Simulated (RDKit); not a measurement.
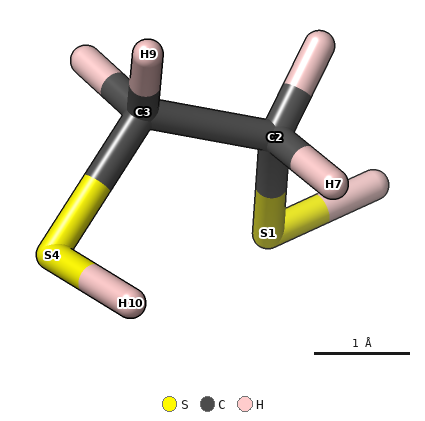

The input geometry (stick view, seen at a tilt; atoms are numbered from 1 in the order of the input).

**Single-point calculation, with input and output: C2H6S2**

System: C2H6S2, SMILES SCCS.
Method: UFF (RDKit 2026.09.1).

The geometry comes from this level: PBE0-D4/def2-TZVP.

The input (run.py)
```python
import json
import numpy as np
from rdkit import Chem
from rdkit.Chem import AllChem
from rdkit.Chem import rdDetermineBonds

m = Chem.MolFromXYZFile("mol.xyz")
rdDetermineBonds.DetermineBonds(m, charge=0)
print("perceived SMILES:", Chem.MolToSmiles(Chem.RemoveHs(m)))
symbols = [a.GetSymbol() for a in m.GetAtoms()]
start = m.GetConformer().GetPositions().copy()

ff = AllChem.UFFGetMoleculeForceField(m)
e = ff.CalcEnergy()
g = np.array(ff.CalcGrad()).reshape(-1, 3)
print(f"UFF energy {e:.5f} kcal/mol, gradient norm {np.linalg.norm(g):.4f} kcal/mol/angstrom")
json.dump(dict(symbols=symbols, start=start.tolist(), energy=e, gradient=g.tolist()), open("results.json", "w"))
```

File mol.xyz
```
10

S     -1.358380     0.439560    -1.287320
C     -0.269010     0.629000     0.156960
C      0.304070    -0.708350     0.574850
S      1.193920    -1.583080    -0.735920
H     -2.158550     1.474230    -0.985360
H     -0.849690     1.044060     0.983190
H      0.536230     1.328480    -0.079790
H     -0.500020    -1.390110     0.860310
H      0.958460    -0.582070     1.440130
H      2.142980    -0.651680    -0.927040
```

Machine: 1 thread of Intel Xeon (Sapphire Rapids), 64 GiB of memory available, shared host.

Run as:
```bash
python run.py
```

The program's output
```
perceived SMILES: SCCS
UFF energy 5.75363 kcal/mol, gradient norm 66.1707 kcal/mol/angstrom
```

Results in brief

- outcome: converged
- total energy: 0.009169 hartree
- largest force: 1.313 eV/Å
- peak memory: 0.074 GiB

The RDKit run behind this (10 atoms in its input) needed 0.14 s of wall time on one thread of Intel Xeon Platinum 8488C (Sapphire Rapids). The machine was shared, so the time is rough.
